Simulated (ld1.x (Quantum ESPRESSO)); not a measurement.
# Pseudopotential generation for Mn: ultrasoft, LDA (PW92), part 2 of 2

Aim: build the potential from the settings below, then test how well it stands in for the atom: other configurations, scattering, ghost states and the plane-wave cutoff that it needs.

ld1.x (Quantum ESPRESSO) 7.5; LDA (PW92), scalar-relativistic. The steps go on from the part before.

**3. Testing the new file in other configurations**

Mn.test.in reads:

```
 &input
   title='Mn', zed=25., rel=1, dft='PW', iswitch=2,
   config='[Ar] 3d5 4s2 4p0'
 /
 &test
   file_pseudo='Mn.UPF', nconf=10,
   configts(1)='3s2 3p6 3d5 4s2 4p0',
   configts(2)='3s2 3p6 3d5 4s1 4p0',
   configts(3)='3s2 3p6 3d5 4s0 4p0',
   configts(4)='3s2 3p6 3d4 4s0 4p0',
   configts(5)='3s2 3p6 3d5 4s1.5 4p0',
   configts(6)='3s2 3p6 3d4 4s2 4p0',
   configts(7)='3s1 3p6 3d5 4s2 4p0',
   configts(8)='3s2 3p6 3d6 4s0 4p0',
   configts(9)='3s2 3p6 3d5 4s2 4p0', lsdts(9)=1,
   configts(10)='3s2 3p6 3d5 4s1 4p0', lsdts(10)=1
 /
```

Started as:

```sh
ld1.x < Mn.test.in > Mn.test.out
```

Mn.test.out, the pseudopotential blocks:

```text
     ---------------------- Testing the pseudopotential ----------------------

     Mn
     scalar relativistic calculation

     atomic number is 25.00   valence charge is 15.00
     dft =PW   lsd =0 sic =0 latt =0  beta=0.20 tr2=1.0E-14
     mesh =1187 r(mesh) = 100.09544 xmin = -7.00 dx = 0.01250

     n l     nl             e AE (Ry)        e PS (Ry)    De AE-PS (Ry)
     1 0     3S   1( 2.00)       -6.27732       -6.27729       -0.00003
     2 1     3P   1( 6.00)       -4.00492       -4.00490       -0.00002
     3 2     3D   1( 5.00)       -0.51516       -0.51514       -0.00002
     2 0     4S   1( 2.00)       -0.38828       -0.38827       -0.00001
     3 1     4P   1( 0.00)       -0.10807       -0.10806       -0.00001

     eps = 1.5E-15  iter =  6

     Etot =   -2312.282994 Ry,   -1156.141497 Ha,  -31460.212834 eV
     Etotps =  -208.240831 Ry,    -104.120415 Ha,   -2833.260836 eV

     Ekin =      70.759957 Ry,      35.379979 Ha,     962.738261 eV
     Encl =    -433.432535 Ry,    -216.716268 Ha,   -5897.150062 eV
     Ehrt =     175.148497 Ry,      87.574248 Ha,    2383.016698 eV
     Ecxc =     -21.975216 Ry,     -10.987608 Ha,    -298.988040 eV
     (Ecc =      -0.008892 Ry,      -0.004446 Ha,      -0.120986 eV)
     Epseu=       1.258466 Ry,       0.629233 Ha,      17.122306 eV

     ---------------------- End of pseudopotential test ----------------------

     ---------------------- Testing the pseudopotential ----------------------

     Mn
     scalar relativistic calculation

     atomic number is 25.00   valence charge is 15.00
     dft =PW   lsd =0 sic =0 latt =0  beta=0.20 tr2=1.0E-14
     mesh =1187 r(mesh) = 100.09544 xmin = -7.00 dx = 0.01250

     n l     nl             e AE (Ry)        e PS (Ry)    De AE-PS (Ry)
     1 0     3S   1( 2.00)       -6.88757       -6.88738       -0.00020
     2 1     3P   1( 6.00)       -4.61578       -4.61523       -0.00055
     3 2     3D   1( 5.00)       -1.11826       -1.11830        0.00003
     2 0     4S   1( 1.00)       -0.89400       -0.89393       -0.00007
     3 1     4P   1( 0.00)       -0.54310       -0.54312        0.00002

     eps = 4.1E-15  iter = 17

     Etot =   -2311.647476 Ry,   -1155.823738 Ha,  -31451.566162 eV
     Etotps =  -207.605299 Ry,    -103.802649 Ha,   -2824.613987 eV
     dEtot_ae =       0.635519 Ry
     dEtot_ps =       0.635532 Ry,   Delta E=      -0.000013 Ry

     Ekin =      70.168022 Ry,      35.084011 Ha,     954.684574 eV
     Encl =    -424.367982 Ry,    -212.183991 Ha,   -5773.820541 eV
     Ehrt =     166.386065 Ry,      83.193032 Ha,    2263.797738 eV
     Ecxc =     -21.603494 Ry,     -10.801747 Ha,    -293.930505 eV
     (Ecc =      -0.008892 Ry,      -0.004446 Ha,      -0.120986 eV)
     Epseu=       1.812090 Ry,       0.906045 Ha,      24.654747 eV

     ---------------------- End of pseudopotential test ----------------------

     ---------------------- Testing the pseudopotential ----------------------

     Mn
     scalar relativistic calculation

     atomic number is 25.00   valence charge is 15.00
     dft =PW   lsd =0 sic =0 latt =0  beta=0.20 tr2=1.0E-14
     mesh =1187 r(mesh) = 100.09544 xmin = -7.00 dx = 0.01250

     n l     nl             e AE (Ry)        e PS (Ry)    De AE-PS (Ry)
     1 0     3S   1( 2.00)       -7.59333       -7.59323       -0.00010
     2 1     3P   1( 6.00)       -5.32158       -5.32066       -0.00092
     3 2     3D   1( 5.00)       -1.80966       -1.81008        0.00042
     2 0     4S   1( 0.00)       -1.43895       -1.43889       -0.00006
     3 1     4P   1( 0.00)       -1.02183       -1.02196        0.00014

     eps = 6.0E-15  iter = 13

     Etot =   -2310.481058 Ry,   -1155.240529 Ha,  -31435.696246 eV
     Etotps =  -206.438867 Ry,    -103.219434 Ha,   -2808.743875 eV
     dEtot_ae =       1.801936 Ry
     dEtot_ps =       1.801963 Ry,   Delta E=      -0.000027 Ry

     Ekin =      69.073467 Ry,      34.536734 Ha,     939.792401 eV
     Encl =    -413.879769 Ry,    -206.939884 Ha,   -5631.121124 eV
     Ehrt =     156.895493 Ry,      78.447747 Ha,    2134.671937 eV
     Ecxc =     -21.220725 Ry,     -10.610363 Ha,    -288.722674 eV
     (Ecc =      -0.008892 Ry,      -0.004446 Ha,      -0.120986 eV)
     Epseu=       2.692666 Ry,       1.346333 Ha,      36.635585 eV

     ---------------------- End of pseudopotential test ----------------------

     ---------------------- Testing the pseudopotential ----------------------

     Mn
     scalar relativistic calculation

     atomic number is 25.00   valence charge is 15.00
     dft =PW   lsd =0 sic =0 latt =0  beta=0.20 tr2=1.0E-14
     mesh =1187 r(mesh) = 100.09544 xmin = -7.00 dx = 0.01250

     n l     nl             e AE (Ry)        e PS (Ry)    De AE-PS (Ry)
     1 0     3S   1( 2.00)       -8.92342       -8.92209       -0.00132
     2 1     3P   1( 6.00)       -6.63290       -6.63319        0.00029
     3 2     3D   1( 4.00)       -3.04968       -3.04803       -0.00165
     2 0     4S   1( 0.00)       -2.21712       -2.21941        0.00228
     3 1     4P   1( 0.00)       -1.71334       -1.71243       -0.00091

     eps = 4.7E-15  iter =  9

     Etot =   -2308.069150 Ry,   -1154.034575 Ha,  -31402.880565 eV
     Etotps =  -204.027315 Ry,    -102.013658 Ha,   -2775.933037 eV
     dEtot_ae =       4.213844 Ry
     dEtot_ps =       4.213516 Ry,   Delta E=       0.000328 Ry

     Ekin =      67.351655 Ry,      33.675827 Ha,     916.365943 eV
     Encl =    -392.968920 Ry,    -196.484460 Ha,   -5346.614532 eV
     Ehrt =     140.437215 Ry,      70.218608 Ha,    1910.745651 eV
     Ecxc =     -20.029988 Ry,     -10.014994 Ha,    -272.521873 eV
     (Ecc =      -0.008892 Ry,      -0.004446 Ha,      -0.120986 eV)
     Epseu=       1.182723 Ry,       0.591362 Ha,      16.091773 eV

     ---------------------- End of pseudopotential test ----------------------

     ---------------------- Testing the pseudopotential ----------------------

     Mn
     scalar relativistic calculation

     atomic number is 25.00   valence charge is 15.00
     dft =PW   lsd =0 sic =0 latt =0  beta=0.20 tr2=1.0E-14
     mesh =1187 r(mesh) = 100.09544 xmin = -7.00 dx = 0.01250

     n l     nl             e AE (Ry)        e PS (Ry)    De AE-PS (Ry)
     1 0     3S   1( 2.00)       -6.56860       -6.56848       -0.00012
     2 1     3P   1( 6.00)       -4.29655       -4.29628       -0.00028
     3 2     3D   1( 5.00)       -0.80366       -0.80365       -0.00001
     2 0     4S   1( 1.50)       -0.63280       -0.63276       -0.00004
     3 1     4P   1( 0.00)       -0.31523       -0.31523        0.00000

     eps = 4.5E-16  iter = 10

     Etot =   -2312.028554 Ry,   -1156.014277 Ha,  -31456.750992 eV
     Etotps =  -207.986379 Ry,    -103.993190 Ha,   -2829.798851 eV
     dEtot_ae =       0.254441 Ry
     dEtot_ps =       0.254451 Ry,   Delta E=      -0.000011 Ry

     Ekin =      70.522597 Ry,      35.261298 Ha,     959.508807 eV
     Encl =    -429.106398 Ry,    -214.553199 Ha,   -5838.289971 eV
     Ehrt =     170.894113 Ry,      85.447056 Ha,    2325.132857 eV
     Ecxc =     -21.794723 Ry,     -10.897362 Ha,    -296.532319 eV
     (Ecc =      -0.008892 Ry,      -0.004446 Ha,      -0.120986 eV)
     Epseu=       1.498033 Ry,       0.749016 Ha,      20.381775 eV

     ---------------------- End of pseudopotential test ----------------------

     ---------------------- Testing the pseudopotential ----------------------

     Mn
     scalar relativistic calculation

     atomic number is 25.00   valence charge is 15.00
     dft =PW   lsd =0 sic =0 latt =0  beta=0.20 tr2=1.0E-14
     mesh =1187 r(mesh) = 100.09544 xmin = -7.00 dx = 0.01250

     n l     nl             e AE (Ry)        e PS (Ry)    De AE-PS (Ry)
     1 0     3S   1( 2.00)       -7.34758       -7.34361       -0.00398
     2 1     3P   1( 6.00)       -5.06052       -5.05834       -0.00217
     3 2     3D   1( 4.00)       -1.50717       -1.50257       -0.00460
     2 0     4S   1( 2.00)       -1.01343       -1.01335       -0.00008
     3 1     4P   1( 0.00)       -0.62548       -0.62461       -0.00088

     eps = 9.7E-15  iter = 10

     Etot =   -2311.294352 Ry,   -1155.647176 Ha,  -31446.761676 eV
     Etotps =  -207.253927 Ry,    -103.626964 Ha,   -2819.833331 eV
     dEtot_ae =       0.988642 Ry
     dEtot_ps =       0.986903 Ry,   Delta E=       0.001738 Ry

     Ekin =      70.178171 Ry,      35.089085 Ha,     954.822653 eV
     Encl =    -416.655965 Ry,    -208.327983 Ha,   -5668.893199 eV
     Ehrt =     160.717135 Ry,      80.358567 Ha,    2186.668017 eV
     Ecxc =     -20.993547 Ry,     -10.496774 Ha,    -285.631759 eV
     (Ecc =      -0.008892 Ry,      -0.004446 Ha,      -0.120986 eV)
     Epseu=      -0.499720 Ry,      -0.249860 Ha,      -6.799043 eV

     ---------------------- End of pseudopotential test ----------------------

     ---------------------- Testing the pseudopotential ----------------------

     Mn
     scalar relativistic calculation

     atomic number is 25.00   valence charge is 15.00
     dft =PW   lsd =0 sic =0 latt =0  beta=0.20 tr2=1.0E-14
     mesh =1187 r(mesh) = 100.09544 xmin = -7.00 dx = 0.01250

     n l     nl             e AE (Ry)        e PS (Ry)    De AE-PS (Ry)
     1 0     3S   1( 1.00)       -7.44828       -7.44281       -0.00547  !
     2 1     3P   1( 6.00)       -5.15747       -5.15129       -0.00618  !
     3 2     3D   1( 5.00)       -1.58483       -1.58085       -0.00399
     2 0     4S   1( 2.00)       -1.02344       -1.02318       -0.00026
     3 1     4P   1( 0.00)       -0.63051       -0.62973       -0.00078

     eps = 4.1E-16  iter = 10

     Etot =   -2305.443419 Ry,   -1152.721710 Ha,  -31367.155676 eV
     Etotps =  -201.402257 Ry,    -100.701128 Ha,   -2740.217298 eV
     dEtot_ae =       6.839575 Ry
     dEtot_ps =       6.838574 Ry,   Delta E=       0.001001 Ry

     Ekin =      71.215405 Ry,      35.607702 Ha,     968.934945 eV
     Encl =    -414.775101 Ry,    -207.387550 Ha,   -5643.302735 eV
     Ehrt =     159.579418 Ry,      79.789709 Ha,    2171.188589 eV
     Ecxc =     -20.811158 Ry,     -10.405579 Ha,    -283.150234 eV
     (Ecc =      -0.008892 Ry,      -0.004446 Ha,      -0.120986 eV)
     Epseu=       3.389180 Ry,       1.694590 Ha,      46.112137 eV

     ---------------------- End of pseudopotential test ----------------------

     ---------------------- Testing the pseudopotential ----------------------

     Mn
     scalar relativistic calculation

     atomic number is 25.00   valence charge is 15.00
     dft =PW   lsd =0 sic =0 latt =0  beta=0.20 tr2=1.0E-14
     mesh =1187 r(mesh) = 100.09544 xmin = -7.00 dx = 0.01250

     n l     nl             e AE (Ry)        e PS (Ry)    De AE-PS (Ry)
     1 0     3S   1( 2.00)       -6.51097       -6.51012       -0.00084
     2 1     3P   1( 6.00)       -4.25094       -4.24876       -0.00218
     3 2     3D   1( 6.00)       -0.80881       -0.80919        0.00038
     2 0     4S   1( 0.00)       -0.77990       -0.77951       -0.00039
     3 1     4P   1( 0.00)       -0.45848       -0.45834       -0.00014

     eps = 6.0E-15  iter = 11

     Etot =   -2311.767823 Ry,   -1155.883912 Ha,  -31453.203574 eV
     Etotps =  -207.726153 Ry,    -103.863076 Ha,   -2826.258287 eV
     dEtot_ae =       0.515171 Ry
     dEtot_ps =       0.514678 Ry,   Delta E=       0.000493 Ry

     Ekin =      70.384114 Ry,      35.192057 Ha,     957.624652 eV
     Encl =    -430.615615 Ry,    -215.307807 Ha,   -5858.823909 eV
     Ehrt =     171.252110 Ry,      85.626055 Ha,    2330.003649 eV
     Ecxc =     -22.111550 Ry,     -11.055775 Ha,    -300.842967 eV
     (Ecc =      -0.008892 Ry,      -0.004446 Ha,      -0.120986 eV)
     Epseu=       3.364789 Ry,       1.682395 Ha,      45.780287 eV

     ---------------------- End of pseudopotential test ----------------------

     ---------------------- Testing the pseudopotential ----------------------

     Mn
     scalar relativistic calculation

     atomic number is 25.00   valence charge is 15.00
     dft =PW   lsd =1 sic =0 latt =0  beta=0.20 tr2=1.0E-14
     mesh =1187 r(mesh) = 100.09544 xmin = -7.00 dx = 0.01250

     n l     nl             e AE (Ry)        e PS (Ry)    De AE-PS (Ry)
     1 0     3S   1( 1.00)       -6.38306       -6.39411        0.01105  !
     2 1     3P   1( 3.00)       -4.10915       -4.12054        0.01140  !
     3 2     3D   1( 5.00)       -0.61095       -0.61612        0.00517  !
     2 0     4S   1( 1.00)       -0.41835       -0.41855        0.00020
     3 1     4P   1( 0.00)       -0.12182       -0.12184        0.00002
     1 0     3S   2( 1.00)       -6.02023       -5.98015       -0.04008  !
     2 1     3P   2( 3.00)       -3.75518       -3.71288       -0.04230  !
     3 2     3D   2( 0.00)       -0.30475       -0.28054       -0.02421  !
     2 0     4S   2( 1.00)       -0.34166       -0.33998       -0.00168
     3 1     4P   2( 0.00)       -0.09220       -0.09205       -0.00016

     eps = 7.1E-15  iter = 14

     Etot =   -2312.668648 Ry,   -1156.334324 Ha,  -31465.459924 eV
     Etotps =  -208.666068 Ry,    -104.333034 Ha,   -2839.046488 eV
     dEtot_ae =      -0.385654 Ry
     dEtot_ps =      -0.425238 Ry,   Delta E=       0.039583 Ry

     Ekin =      70.727462 Ry,      35.363731 Ha,     962.296139 eV
     Encl =    -434.695634 Ry,    -217.347817 Ha,   -5914.335404 eV
     Ehrt =     175.994495 Ry,      87.997247 Ha,    2394.527087 eV
     Ecxc =     -22.516865 Ry,     -11.258433 Ha,    -306.357558 eV
     (Ecc =      -0.008892 Ry,      -0.004446 Ha,      -0.120986 eV)
     Epseu=       1.824475 Ry,       0.912238 Ha,      24.823249 eV

     ---------------------- End of pseudopotential test ----------------------

     ---------------------- Testing the pseudopotential ----------------------

     Mn
     scalar relativistic calculation

     atomic number is 25.00   valence charge is 15.00
     dft =PW   lsd =1 sic =0 latt =0  beta=0.20 tr2=1.0E-14
     mesh =1187 r(mesh) = 100.09544 xmin = -7.00 dx = 0.01250

     n l     nl             e AE (Ry)        e PS (Ry)    De AE-PS (Ry)
     1 0     3S   1( 1.00)       -6.99234       -7.00205        0.00971  !
     2 1     3P   1( 3.00)       -4.71893       -4.72867        0.00974  !
     3 2     3D   1( 5.00)       -1.21654       -1.22052        0.00398
     2 0     4S   1( 1.00)       -0.94481       -0.94424       -0.00057
     3 1     4P   1( 0.00)       -0.57849       -0.57781       -0.00068
     1 0     3S   2( 1.00)       -6.61886       -6.57626       -0.04260  !
     2 1     3P   2( 3.00)       -4.35245       -4.30746       -0.04499  !
     3 2     3D   2( 0.00)       -0.87520       -0.84738       -0.02782  !
     2 0     4S   2( 0.00)       -0.76093       -0.75800       -0.00293
     3 1     4P   2( 0.00)       -0.44602       -0.44510       -0.00092

     eps = 3.4E-15  iter = 14

     Etot =   -2312.111987 Ry,   -1156.055994 Ha,  -31457.886166 eV
     Etotps =  -208.111745 Ry,    -104.055872 Ha,   -2831.504534 eV
     dEtot_ae =       0.171007 Ry
     dEtot_ps =       0.129086 Ry,   Delta E=       0.041921 Ry

     Ekin =      70.252293 Ry,      35.126146 Ha,     955.831135 eV
     Encl =    -425.691022 Ry,    -212.845511 Ha,   -5791.821416 eV
     Ehrt =     167.340479 Ry,      83.670239 Ha,    2276.783199 eV
     Ecxc =     -22.221255 Ry,     -11.110628 Ha,    -302.335579 eV
     (Ecc =      -0.008892 Ry,      -0.004446 Ha,      -0.120986 eV)
     Epseu=       2.207762 Ry,       1.103881 Ha,      30.038127 eV

     ---------------------- End of pseudopotential test ----------------------
```

Excitation and ionisation energies from 3s2 3p6 3d5 4s2 4p0, with the error of the potential. Spin-polarised rows fill open shells by Hund's rule and count from the unpolarised reference.

| valence configuration | charge | ΔE all-electron (eV) | error AE − PS (meV) |
| --- | --- | --- | --- |
| 3s2 3p6 3d5 4s1 4p0 | +1 | 8.647 | -0.2 |
| 3s2 3p6 3d5 4s0 4p0 | +2 | 24.517 | -0.4 |
| 3s2 3p6 3d4 4s0 4p0 | +3 | 57.332 | +4.5 |
| 3s2 3p6 3d5 4s1.5 4p0 | +0.5 | 3.462 | -0.1 |
| 3s2 3p6 3d4 4s2 4p0 | +1 | 13.451 | +24 |
| 3s1 3p6 3d5 4s2 4p0 | +1 | 93.057 | +14 |
| 3s2 3p6 3d6 4s0 4p0 | +1 | 7.009 | +6.7 |
| 3s2 3p6 3d5 4s2 4p0 (spin-polarised) | 0 | -5.247 | +539 |
| 3s2 3p6 3d5 4s1 4p0 (spin-polarised) | +1 | 2.327 | +570 |

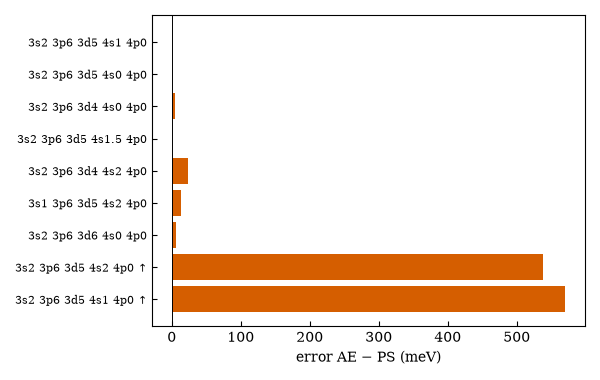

Error of the potential in each test configuration; ↑ marks spin-polarised tests.

**4. Logarithmic derivatives**

Taken from the files of the generation run. The phase is arctan(r·u′/u) with u = r·R, unwrapped, with energies in Ry. A pole is an energy at which the radial function vanishes at the test radius. The pseudo phase is shifted by a multiple of π to meet the all-electron one at the reference energy. Levels narrower than the energy grid can be missing from the poles. Left out: s, where the overlap operator is not positive , so their phases aren't trusted. The last column is the largest difference on the grid between −1 and +1 Ry.

```tsv
channel	radius (bohr)	reference (Ry)	poles AE	poles PS	window around the reference with phases within 0.05 rad (Ry)	largest difference near zero (rad)
p	1.49	-0.11	-2.90	-2.90	the whole range	0.000
d	1.49	-0.52	1.02	1.02	the whole range	0.000
```

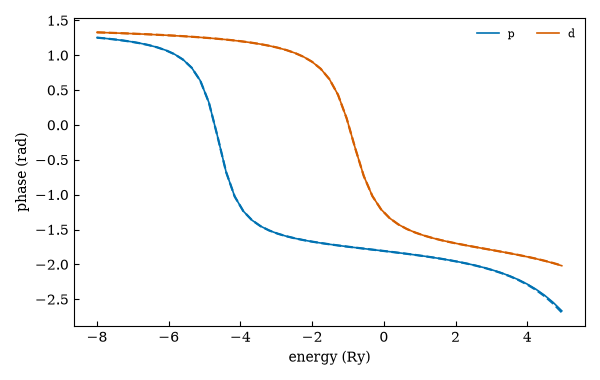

Phases by channel: all-electron solid, pseudo dashed.

**5. Cutoff and ghost test in a Bessel basis**

This step uses the generator's waves and projectors in a separate script. Basis: spherical Bessel functions vanishing at 20 bohr, q² up to the cutoff; potential fixed at the reference.

No cutoffs are read. The overlap operator is not positive in s (lowest eigenvalue -0.389), so the test is not defined there. The ghost test is not conclusive.

**6. Results**

This closing draws on all 2 parts.

| quantity | value |
| --- | --- |
| cutoffs | not determined |
| bound ghosts | not determined |
| largest test error (AE − PS), unpolarised tests | +24 meV, for 3s2 3p6 3d4 4s2 4p0 |
| largest phase difference near zero energy, channels read | 0.000 rad |
| lowest eigenvalue of the overlap (Bessel basis) | -0.389 (s) |
| density cutoff estimated by the generator | 362 Ry |

**Reading.** The overlap operator is not positive definite in s, so a plane-wave run would break down once the basis is large enough. By total energies transferability is good: the largest error is 24 meV on 13.5 eV, for 3s2 3p6 3d4 4s2 4p0. The spin-polarised tests miss by far more, up to 570 meV (3s2 3p6 3d5 4s1 4p0). No cutoffs are read. Ghosts could not be judged. Near zero energy the phases of the channels with partial waves that could be evaluated agree within 0.001 rad.

Cost: the calculation behind this took 3 s on one thread of Intel Xeon Platinum 8488C. The machine was shared, so the time is rough.
